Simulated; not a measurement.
# triplet BH3 at 6 levels

Aim: a comparison of 6 runs (U-r2SCAN/3-21G, U-r2SCAN0/3-21G, U-wB97M-V/3-21G, UHSE06/3-21G, U-r2SCAN/6-31G*, UCCSDTQ/6-31G*) of triplet BH3. 

Program for the calculation: unnamed code.

69 further runs of the same task are left out: 2 that didn't finish, 67 set aside as unsound or not needed.

## (1) The molecule

BH3: 4 atoms, total charge 0, spin state triplet. SMILES of the parent species: `[H]B([H])[H]`. The coordinates come from a GFN2-xTB relaxation. That shape belongs to the parent species and isn't relaxed for this state.

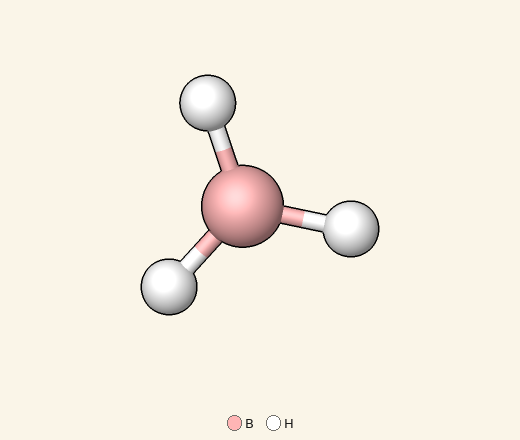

The structure, seen from a chosen angle (boron pink, hydrogen white).

## (2) A single-point energy at U-r2SCAN/3-21G (run 1)

Contents of molecule.yaml:

```yaml
crystal:
  periodic: [false, false, false]
  atoms:
    - {symbol: B, position_ang: [0.000060, 0.000030, -0.001400]}
    - {symbol: H, position_ang: [1.163870, -0.030320, 0.015280]}
    - {symbol: H, position_ang: [-0.555340, 1.023410, -0.018650]}
    - {symbol: H, position_ang: [-0.608600, -0.993120, 0.004770]}
basis:
  gaussian: {orbitals: 3-21G.json}
accuracy: high
magnetization: {spin_polarized: true, initial_magnetization: 2}
hamiltonian: {xc: r2scan}
```

The basis set 3-21G is read from a file made from the Basis Set Exchange's data (not shown).

Started as:

```sh
$ dft run molecule.yaml --threads 1 --pin off --max-ram 2610MiB --events-out events.jsonl --progress --plain --runs-dir runs
```

Log:

```text
Warning: RAYON_NUM_THREADS=1 ignored (pool sized by the plan → 1); use --threads N
Functional definition: r2SCAN
  name "r2SCAN"
  parameter k0 = 0.174
  parameter k1 = 0.065
  parameter a1 = 4.9479
  exchange = r2scan_x(k0 = k0, k1 = k1, a1 = a1)
  correlation = r2scan_c
294 factors; integrals over basis functions are off by at most 2.7e-9 eV
mean field evaluation 1: about -713.1262 eV, gradient 1.0e1 eV
mean field evaluation 2: about -712.4777 eV, gradient 1.3e1 eV
mean field evaluation 4: about -713.7041 eV, gradient 4.2e0 eV
mean field evaluation 8: about -713.9198 eV, gradient 1.6e-1 eV
mean field evaluation 16: about -713.8962 eV, gradient 2.5e-4 eV
mean field evaluation 32: about -713.8963 eV, gradient 1.9e-4 eV
mean field -713.89625932 eV, -26.2352036338 hartree, gradient 4.9e-8 eV, S^2 2.005028; 6 other end points of the search recorded, 0 dependent functions left out
reference -713.89626020 eV, -26.2352036659 hartree; 5, 3 occupied and 10, 12 virtual orbitals, 294 factors
Total energy: -713.89626020 eV, -26.2352036659 hartree
```

Run time: 5.1 s. Hardware: 1 thread of Arm Neoverse V1, shared host; peak memory 0.14 GiB.

## (3) A single-point energy at U-r2SCAN0/3-21G (run 2)

Contents of input.yaml:

```yaml
basis:
  gaussian:
    orbitals: 3-21G.json
crystal:
  periodic: [false, false, false]
  atoms:
    - {symbol: B, position_ang: [0.000060, 0.000030, -0.001400]}
    - {symbol: H, position_ang: [1.163870, -0.030320, 0.015280]}
    - {symbol: H, position_ang: [-0.555340, 1.023410, -0.018650]}
    - {symbol: H, position_ang: [-0.608600, -0.993120, 0.004770]}
magnetization:
  spin_polarized: true
  initial_magnetization: 2
hamiltonian:
  xc: {name: r2SCAN0}
accuracy: high
```

The basis set 3-21G is read from a file made from the Basis Set Exchange's data (not shown).

Started as:

```sh
$ dft run input.yaml --threads 1 --pin off --max-ram 2610MiB --events-out events.jsonl --progress --plain --runs-dir runs
```

Log:

```text
Warning: RAYON_NUM_THREADS=1 ignored (pool sized by the plan → 1); use --threads N
Functional definition: r2SCAN0
  name "r2SCAN0"
  parameter a = 0.25
  parameter k0 = 0.174
  parameter k1 = 0.065
  parameter a1 = 4.9479
  exchange = (1 - a)*r2scan_x(k0 = k0, k1 = k1, a1 = a1) + a*exact_x
  correlation = r2scan_c
294 factors; integrals over basis functions are off by at most 2.7e-9 eV
mean field evaluation 1: about -713.3014 eV, gradient 8.3e0 eV
mean field evaluation 2: about -713.7176 eV, gradient 3.6e0 eV
mean field evaluation 4: about -713.8139 eV, gradient 1.2e-1 eV
mean field evaluation 8: about -713.7991 eV, gradient 9.7e-2 eV
mean field evaluation 16: about -713.8012 eV, gradient 2.4e-3 eV
mean field evaluation 32: about -713.7478 eV, gradient 2.1e0 eV
mean field -713.80124507 eV, -26.2317119246 hartree, gradient 6.5e-8 eV, S^2 2.005409; 2 other end points of the search recorded, 0 dependent functions left out
reference -713.80124574 eV, -26.2317119491 hartree; 5, 3 occupied and 10, 12 virtual orbitals, 294 factors
Total energy: -713.80124574 eV, -26.2317119491 hartree
```

It took 6.3 s on 1 thread of Arm Neoverse V1, shared host; peak memory 0.14 GiB.

Runs 3 to 5 aren't shown in full; the table further down has their settings and results.

## (4) A single-point energy at UCCSDTQ/6-31G(d) (spherical functions) (run 6)

Contents of job.yaml:

```yaml
crystal:
  periodic: [false, false, false]
  atoms:
    - {symbol: B, position_ang: [0.000060, 0.000030, -0.001400]}
    - {symbol: H, position_ang: [1.163870, -0.030320, 0.015280]}
    - {symbol: H, position_ang: [-0.555340, 1.023410, -0.018650]}
    - {symbol: H, position_ang: [-0.608600, -0.993120, 0.004770]}
basis:
  gaussian: {orbitals: 6-31G_st_-spherical.json}
magnetization: {spin_polarized: true, initial_magnetization: 2}
correlation: {method: ccsdtq, frozen_orbitals: {B: 1, H: 0}}
accuracy: high
scf: {omitted_lower_state_checks: [cluster_reference, increment]}
```

The basis set 6-31G* is read from a file made from the Basis Set Exchange's data (not shown).

Started as:

```sh
$ dft run job.yaml --threads 1 --pin off --max-ram 2610MiB --events-out events.jsonl --progress --plain --runs-dir runs
```

Log:

```text
Warning: RAYON_NUM_THREADS=1 ignored (pool sized by the plan → 1); use --threads N
[... 13 lines left out ...]
1 core orbitals not correlated: weight in the atoms' cores, before any rotation towards them, 1.000 or more for the frozen orbitals, at most 0.000 for the correlated occupied ones
[... 34 lines left out ...]
Total energy: -715.02812371 eV, -26.2767988830 hartree
Checks for a lower state left out: cluster_reference, increment
```

Run time: 19 s. Hardware: 1 thread of Arm Neoverse V1, shared host; peak memory 0.14 GiB.

## (5) All runs side by side

```csv
run,level,frozen core orbitals,energy (Eh),⟨S²⟩,wall time
1,U-r2SCAN/3-21G,–,-26.235204,2.005,5.1 s
2,U-r2SCAN0/3-21G,–,-26.231712,2.005,6.3 s
3,U-wB97M-V/3-21G,–,-26.213081,2.002,26 s
4,UHSE06/3-21G,–,-26.206710,2.003,3.6 s
5,U-r2SCAN/6-31G* (spherical functions),–,-26.383314,2.006,6.3 s
6,UCCSDTQ/6-31G* (spherical functions),1,-26.276799,2.008,19 s
```

## (6) Results

| quantity | value |
| --- | --- |
| run 6: total energy | -26.27680 Eh |
| run 6: correlation energy (1 core orbital frozen) | -95.6 mEh |
| run 6: ⟨S²⟩ of the reference determinant | 2.008 |
| run 6: T1 diagnostic | 0.033 |

**Reading.** Totals of different functionals can't be ranked against each other. All runs together took 66 s, the longest 26 s.
